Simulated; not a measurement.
**Geometry relaxation of BH3ClOF**

- system: BH3ClOF
- method: RKS PBE0/cc-pVDZ

It belongs to a series of runs on one base structure; here: end point A relaxed.

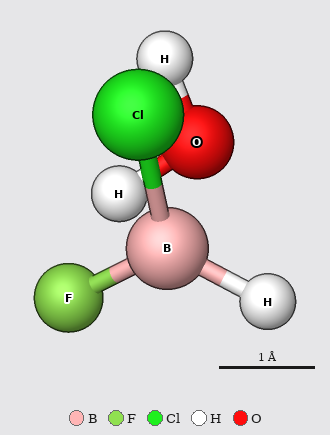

Figure 1. The structure as given in the input (ball-and-stick view, seen at an oblique angle).

## Results in brief

```tsv
quantity	value
outcome	converged
total energy	−18005.0678 eV
mean-field energy	−18005.0678 eV
largest force (length of the vector) at the end	0.029 eV/Å
hardware	1 thread of Intel Xeon (Granite Rapids), 144 GiB of memory available, shared host
wall time	33 s
peak memory	0.15 GiB
```

## Input file
```yaml
crystal:
  periodic: [false, false, false]
  atoms:
    - { symbol: B, position_ang: [-0.011391, -0.294943, -0.050789] }
    - { symbol: F, position_ang: [-0.095843, -0.617375, 1.238144] }
    - { symbol: Cl, position_ang: [1.545364, -0.534821, -0.841846] }
    - { symbol: H, position_ang: [-0.990482, -9.9e-05, -0.671744] }
    - { symbol: O, position_ang: [0.326857, 2.047134, 1.027778] }
    - { symbol: H, position_ang: [1.285353, 2.11411, 0.917377] }
    - { symbol: H, position_ang: [0.237343, 1.412194, 1.77488] }
basis:
  gaussian: { orbitals: cc-pVDZ }
hamiltonian:
  xc: pbe0
relax:
  f_tol: 0.03
  max_steps: 50
```

Launch command:
```bash
dft run input.yaml --threads 1 --pin off --max-ram 2048MiB --backend cpu --events-out ev --progress --plain --runs-dir out
```

## What the program printed
```
The last accepted step is kept in [file] (removed where the run ends without a failure and the disk answers)
Engine: dft, x86_64-unknown-linux-gnu
Functional definition: PBE0
  parameter a = 0.25
  parameter kappa = 0.804
  parameter beta = 0.06672455060314922
  exchange = (1 - a)*pbe_x(kappa = kappa, mu = beta*pi^2/3) + a*exact_x
  correlation = pbe_c(beta = beta)
796 factors; integrals over basis functions are off by at most 3.1e-4 eV
mean field evaluation 1: about -18001.0736 eV, gradient 4.6e1 eV
mean field evaluation 2: about -17997.0091 eV, gradient 6.6e1 eV
mean field evaluation 4: about -18004.6337 eV, gradient 1.7e0 eV
mean field evaluation 8: about -18004.6797 eV, gradient 1.3e-1 eV
mean field -18004.67979318 eV, -661.6597783892 hartree, gradient 3.3e-5 eV, S^2 0.000000; 0 other end points of the search recorded, 0 dependent functions left out
the calculation of the forces begins
reference -18004.67981371 eV, -661.6597791436 hartree; 21, 21 occupied and 54, 54 virtual orbitals, 796 factors
relax step   1: F+E_penalty+E_count = -18004.67979318 eV  Δ(F+E_penalty+E_count) = +0.000e0 eV  max|allowed force component| = 7.686e-1 eV/Å  Δτ_max = 0.0000 Å  (25 SCF iters, accepted)
these checks for a lower state are left out or cut short: starts, cluster_reference, orbital_swaps, neighbouring_geometries, increment
796 factors; integrals over basis functions are off by at most 3.1e-4 eV
mean field evaluation 16: about -18003.7713 eV, gradient 1.6e1 eV
mean field -18004.72404760 eV, -661.6614047089 hartree, gradient 1.3e-5 eV, S^2 0.000000; 0 other end points of the search recorded, 0 dependent functions left out
[... from here on the field's lines of each further geometry are left out, up to the last ...]
relax step   2: F+E_penalty+E_count = -18004.72404760 eV  Δ(F+E_penalty+E_count) = -4.425e-2 eV  max|allowed force component| = 1.638e0 eV/Å  Δτ_max = 0.1942 Å  (35 SCF iters, accepted)
relax step   3: F+E_penalty+E_count = -18004.82453075 eV  Δ(F+E_penalty+E_count) = -1.005e-1 eV  max|allowed force component| = 2.062e0 eV/Å  Δτ_max = 0.1949 Å  (28 SCF iters, accepted)
relax step   4: F+E_penalty+E_count = -18004.94789234 eV  Δ(F+E_penalty+E_count) = -1.234e-1 eV  max|allowed force component| = 1.661e0 eV/Å  Δτ_max = 0.1300 Å  (27 SCF iters, accepted)
relax step   5: F+E_penalty+E_count = -18005.03119662 eV  Δ(F+E_penalty+E_count) = -8.330e-2 eV  max|allowed force component| = 7.764e-1 eV/Å  Δτ_max = 0.1558 Å  (27 SCF iters, accepted)
relax step   6: F+E_penalty+E_count = -18005.05976773 eV  Δ(F+E_penalty+E_count) = -2.857e-2 eV  max|allowed force component| = 2.700e-1 eV/Å  Δτ_max = 0.0556 Å  (30 SCF iters, accepted)
relax step   7: F+E_penalty+E_count = -18005.06217037 eV  Δ(F+E_penalty+E_count) = -2.403e-3 eV  max|allowed force component| = 2.297e-1 eV/Å  Δτ_max = 0.0618 Å  (29 SCF iters, accepted)
relax step   8: F+E_penalty+E_count = -18005.06646618 eV  Δ(F+E_penalty+E_count) = -4.296e-3 eV  max|allowed force component| = 6.431e-2 eV/Å  Δτ_max = 0.0347 Å  (30 SCF iters, accepted)
relax step   9: F+E_penalty+E_count = -18005.06698932 eV  Δ(F+E_penalty+E_count) = -5.231e-4 eV  max|allowed force component| = 3.759e-2 eV/Å  Δτ_max = 0.0147 Å  (30 SCF iters, accepted)
relax step  10: F+E_penalty+E_count = -18005.06756521 eV  Δ(F+E_penalty+E_count) = -5.759e-4 eV  max|allowed force component| = 1.899e-2 eV/Å  Δτ_max = 0.0299 Å  (30 SCF iters, accepted)
relax step  11: F+E_penalty+E_count = -18005.06776007 eV  Δ(F+E_penalty+E_count) = -1.949e-4 eV  max|allowed force component| = 4.489e-2 eV/Å  Δτ_max = 0.0300 Å  (30 SCF iters, accepted)
the calculation of the forces begins
reference -18005.06783052 eV, -661.6740384985 hartree; 21, 21 occupied and 54, 54 virtual orbitals, 796 factors
relax step  12: F+E_penalty+E_count = -18005.06781070 eV  Δ(F+E_penalty+E_count) = -5.063e-5 eV  max|allowed force component| = 2.718e-2 eV/Å  Δτ_max = 0.0053 Å  (22 SCF iters, accepted)
796 factors; integrals over basis functions are off by at most 3.1e-4 eV
mean field evaluation 96: about -18001.0354 eV, gradient 5.0e1 eV
```

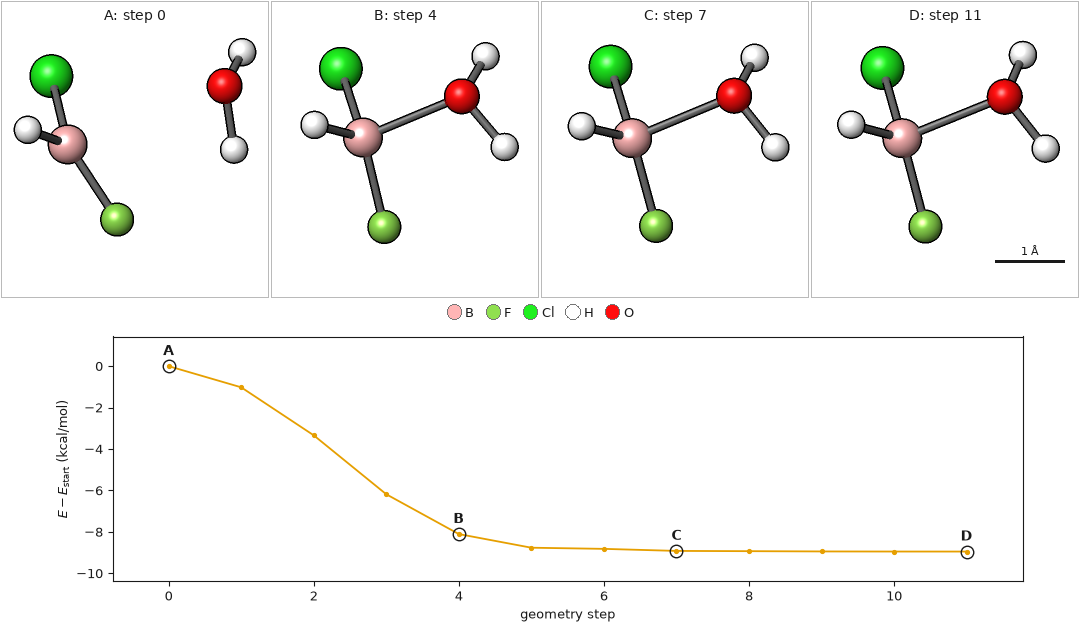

Figure 2. Frames of the relaxation (ball-and-stick view, seen at a tilt) above the curves, on which the letters mark them (the first geometry is step 0 here and step 1 in the log).

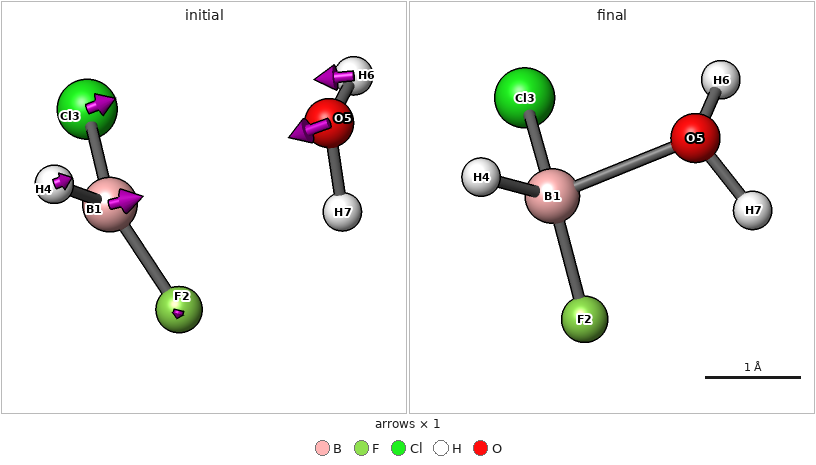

Figure 3. Before (left) and after (right) the relaxation, at one scale (ball-and-stick view, seen at a tilt). The pink arrows give the displacements, at true length. Over 11 geometry steps the energy falls by 8.95 kcal/mol. Largest force component: 0.77 eV/Å at the start, 0.027 eV/Å at the end. The atom that moves furthest after the best rigid fit is O5 (0.50 Å). Largest moves by element: O 0.50 Å, H 0.44 Å, B 0.40 Å, Cl 0.34 Å, F 0.11 Å. Distances before and after: B1–O5 2.601 → 1.709 Å, B1–Cl3 1.763 → 1.840 Å, B1–F2 1.331 → 1.372 Å, O5–H7 0.985 → 0.973 Å. New bonds form: B1–O5 (2.60 → 1.71 Å). Among the angles that change: Cl3–B1–H4 121.6° → 115.4°, F2–B1–Cl3 117.2° → 113.8°, H6–O5–H7 102.8° → 105.8°. (Atoms are counted from 1 in the order of the input.)

```
mean field -18005.06781070 eV, -661.6740377698 hartree, gradient 2.2e-5 eV, S^2 0.000000; 1 other end points of the search recorded, 0 dependent functions left out
the calculation of the forces begins
reference -18005.06783052 eV, -661.6740384985 hartree; 21, 21 occupied and 54, 54 virtual orbitals, 796 factors
Total energy: -18005.06783052 eV, -661.6740384985 hartree
Atom 0 at     0.019588     0.048502     0.146771 Å, force    -0.000330     0.009361     0.008695 eV/Å
Atom 1 at    -0.144541    -0.697589     1.286117 Å, force    -0.001243    -0.002701    -0.004598 eV/Å
Atom 2 at     1.626515    -0.236511    -0.702043 Å, force     0.003488    -0.005702    -0.005508 eV/Å
Atom 3 at    -0.930442     0.187242    -0.578274 Å, force     0.002306    -0.002458    -0.001040 eV/Å
Atom 4 at     0.280264     1.596291     0.822916 Å, force     0.008485    -0.003195     0.026835 eV/Å
Atom 5 at     1.218655     1.780659     0.634975 Å, force    -0.016292    -0.003605     0.002801 eV/Å
Atom 6 at     0.227163     1.447605     1.783338 Å, force     0.003586     0.008299    -0.027185 eV/Å
Dipole moment:     0.093067     0.728470     0.514363 e Å
```

## Trajectory as extended XYZ (Å, eV, eV/Å), 12 frames, from step=1 to step=12
```
7
Properties=species:S:1:pos:R:3:forces:R:3 step=1 energy=-18004.67979
B    -0.0114   -0.2949   -0.0508    0.0599   0.3284  -0.1330
F    -0.0958   -0.6174    1.2381   -0.0370  -0.2615   0.2431
Cl    1.5454   -0.5348   -0.8418   -0.0424   0.0173   0.0130
H    -0.9905   -0.0001   -0.6717    0.0122  -0.0030  -0.0338
O     0.3269    2.0471    1.0278   -0.0792  -0.7686   0.4756
H     1.2854    2.1141    0.9174   -0.0145   0.0140   0.0097
H     0.2373    1.4122    1.7749    0.1010   0.6734  -0.5746
7
Properties=species:S:1:pos:R:3:forces:R:3 step=2 energy=-18004.72405
B     0.0158   -0.1848    0.0043   -0.2763  -0.4361   0.4897
F    -0.1168   -0.7553    1.2320    0.0843   0.4947  -0.3479
Cl    1.5392   -0.5107   -0.8249    0.2570   0.1806  -0.0558
H    -0.9676    0.0699   -0.6297    0.0211   0.2796   0.0533
O     0.3142    1.9046    0.8965    0.8228  -1.1094   1.6385
H     1.2761    2.1228    0.9096   -0.7596  -0.1372  -0.3378
H     0.2363    1.4796    1.8061   -0.1493   0.7278  -1.4400
7
Properties=species:S:1:pos:R:3:forces:R:3 step=3 energy=-18004.82453
B     0.0180   -0.1578    0.0267   -0.1340   0.7302   0.7335
F    -0.1070   -0.7074    1.2598   -0.0852  -0.2452  -0.2059
Cl    1.5709   -0.4047   -0.7844    0.3169  -0.1618  -0.2675
H    -0.9590    0.1577   -0.5936    0.0091  -0.1714  -0.0752
O     0.3107    1.7207    0.8324    0.5755  -0.1724   2.0621
H     1.2485    2.0132    0.8371   -0.4978  -0.2279  -0.4668
H     0.2151    1.5045    1.8159   -0.1846   0.2485  -1.7803
7
Properties=species:S:1:pos:R:3:forces:R:3 step=4 energy=-18004.94789
B     0.0570   -0.0540    0.0946   -0.5985   0.6243   0.3212
F    -0.1049   -0.7378    1.2586   -0.0214  -0.1305   0.1494
Cl    1.5810   -0.3768   -0.7648    0.5276  -0.0401  -0.2818
H    -0.9181    0.2391   -0.5418   -0.0509  -0.2768  -0.1711
O     0.2818    1.6337    0.8018    0.4802  -0.0667   1.6614
H     1.2129    1.9229    0.7563   -0.1404  -0.1401  -0.3902
H     0.1875    1.4991    1.7890   -0.1967   0.0298  -1.2889
7
Properties=species:S:1:pos:R:3:forces:R:3 step=5 energy=-18005.03120
B     0.0475    0.0497    0.1479   -0.7764  -0.2232   0.2006
F    -0.1210   -0.7304    1.2786    0.0476   0.2402  -0.1340
Cl    1.6034   -0.2523   -0.7124    0.5334  -0.1197  -0.3417
H    -0.9316    0.2246   -0.5418    0.1139  -0.1795  -0.0188
O     0.2858    1.5654    0.7890    0.2799   0.4324   0.5797
H     1.2279    1.7894    0.6774   -0.0106  -0.0695  -0.2107
H     0.1852    1.4798    1.7550   -0.1878  -0.0806  -0.0750
7
Properties=species:S:1:pos:R:3:forces:R:3 step=6 energy=-18005.05977
B     0.0321    0.0383    0.1371   -0.2700  -0.0394   0.0000
F    -0.1244   -0.7170    1.2686    0.0236   0.0094   0.1174
Cl    1.6074   -0.2594   -0.7350    0.1510   0.0321  -0.0771
H    -0.9434    0.1748   -0.5634    0.1247   0.0709   0.0341
O     0.2972    1.5948    0.8160    0.1298   0.0942  -0.0148
H     1.2442    1.7900    0.6944   -0.0532  -0.0674  -0.1143
H     0.1843    1.5047    1.7761   -0.1058  -0.0998   0.0546
7
Properties=species:S:1:pos:R:3:forces:R:3 step=7 energy=-18005.06217
B     0.0216    0.0381    0.1511    0.2297   0.0677  -0.1715
F    -0.0979   -0.7151    1.2857   -0.0583   0.0457   0.0708
Cl    1.6004   -0.2367   -0.7546    0.0058   0.0030   0.0375
H    -0.9350    0.1837   -0.5569   -0.1403  -0.0109   0.0235
O     0.3037    1.6059    0.8014   -0.1175  -0.1068   0.0569
H     1.2630    1.7339    0.7121    0.1074   0.0004  -0.0655
H     0.1414    1.5164    1.7550   -0.0268   0.0010   0.0482
7
Properties=species:S:1:pos:R:3:forces:R:3 step=8 energy=-18005.06647
B     0.0263    0.0453    0.1445   -0.0039   0.0145  -0.0115
F    -0.1144   -0.7017    1.2855   -0.0001  -0.0270   0.0112
Cl    1.6162   -0.2370   -0.7387   -0.0379   0.0129   0.0282
H    -0.9413    0.1850   -0.5582    0.0210  -0.0156  -0.0055
O     0.2951    1.5940    0.8087    0.0643   0.0575  -0.0117
H     1.2500    1.7463    0.6851   -0.0304  -0.0058  -0.0186
H     0.1652    1.4943    1.7669   -0.0131  -0.0365   0.0080
7
Properties=species:S:1:pos:R:3:forces:R:3 step=9 energy=-18005.06699
B     0.0247    0.0478    0.1448   -0.0376  -0.0182   0.0153
F    -0.1209   -0.7021    1.2845    0.0034   0.0086   0.0035
Cl    1.6163   -0.2336   -0.7293    0.0192  -0.0041  -0.0135
H    -0.9406    0.1815   -0.5624    0.0240   0.0102   0.0022
O     0.2943    1.5956    0.8109    0.0210   0.0334   0.0110
H     1.2469    1.7516    0.6752   -0.0305  -0.0096  -0.0068
H     0.1765    1.4854    1.7701    0.0005  -0.0204  -0.0117
7
Properties=species:S:1:pos:R:3:forces:R:3 step=10 energy=-18005.06757
B     0.0226    0.0475    0.1460   -0.0100   0.0190  -0.0123
F    -0.1320   -0.6989    1.2857    0.0070  -0.0098   0.0178
Cl    1.6218   -0.2346   -0.7173   -0.0019  -0.0064   0.0001
H    -0.9360    0.1848   -0.5681    0.0082  -0.0006  -0.0116
O     0.2879    1.5973    0.8156   -0.0037  -0.0019   0.0129
H     1.2346    1.7645    0.6567   -0.0072  -0.0020  -0.0005
H     0.1983    1.4656    1.7752    0.0077   0.0017  -0.0064
7
Properties=species:S:1:pos:R:3:forces:R:3 step=11 energy=-18005.06776
B     0.0208    0.0492    0.1466   -0.0104  -0.0002   0.0033
F    -0.1423   -0.6969    1.2863    0.0034   0.0019  -0.0024
Cl    1.6255   -0.2381   -0.7054   -0.0001   0.0041   0.0035
H    -0.9307    0.1868   -0.5767    0.0017   0.0014  -0.0036
O     0.2809    1.5977    0.8221    0.0160  -0.0203   0.0337
H     1.2209    1.7789    0.6383   -0.0222  -0.0019   0.0103
H     0.2220    1.4487    1.7825    0.0116   0.0150  -0.0449
7
Properties=species:S:1:pos:R:3:forces:R:3 step=12 energy=-18005.06781
B     0.0196    0.0485    0.1468   -0.0003   0.0094   0.0087
F    -0.1445   -0.6976    1.2861   -0.0012  -0.0027  -0.0046
Cl    1.6265   -0.2365   -0.7020    0.0035  -0.0057  -0.0055
H    -0.9304    0.1872   -0.5783    0.0023  -0.0025  -0.0010
O     0.2803    1.5963    0.8229    0.0085  -0.0032   0.0268
H     1.2187    1.7807    0.6350   -0.0163  -0.0036   0.0028
H     0.2272    1.4476    1.7833    0.0036   0.0083  -0.0272
```
